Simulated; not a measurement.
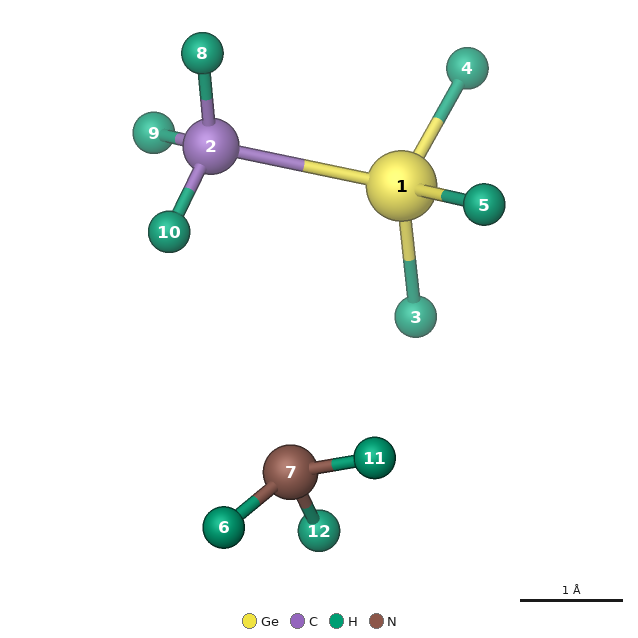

Orthographic view. Depth is shown by fading: the farther an atom, the more it takes the colour of the background. Computed geometry: PBE0-D4/def2-TZVP optimisation.

Write the connection table.

Ge1: C2, H3, H4, H5
C2: Ge1, H8, H9, H10
N7: H6, H11, H12
(terminal hydrogens appear only as neighbours)

Time and hardware: the PBE0-D4/def2-TZVP run behind this (12 atoms in its input) took 3.3 min on 4 threads of AMD EPYC. The host was shared with other jobs. The program was a development build.
